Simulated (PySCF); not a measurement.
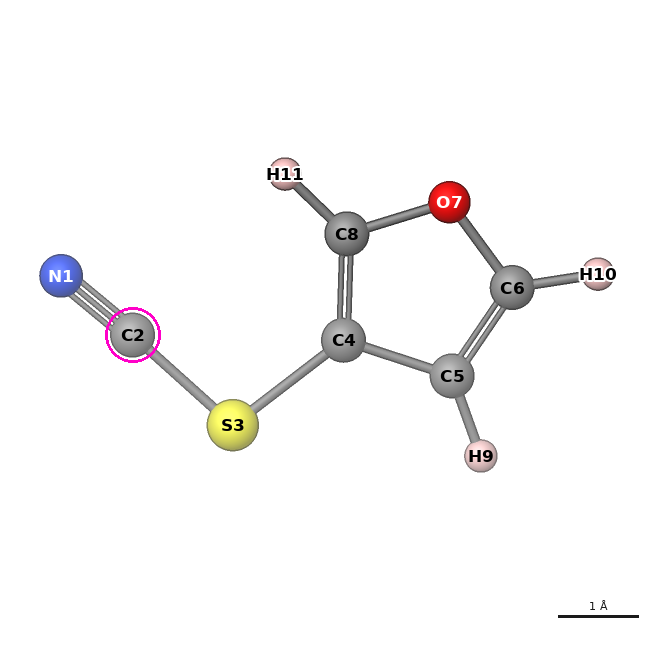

Orthographic view. Atoms fade into the background with distance from the viewer. Computed geometry: PBE0-D3(BJ)/def2-SVP optimisation. No frequency run is at hand to confirm it as a minimum.

Which atoms are bonded to the circled atom?

The circled atom is C2; it is bonded to N1, S3.

What is the shortest path along bonds from the circled atom to O7?

C2–S3–C4–C8–O7, 4 bonds; through space the two are 4.34 Å apart.

Which two atoms are farthest apart in space?

N1 and H10, 6.72 Å.

The PBE0-D3(BJ)/def2-SVP geometry optimisation behind this (11 atoms in its input) took 55 s of wall time on one thread (processor not recorded).
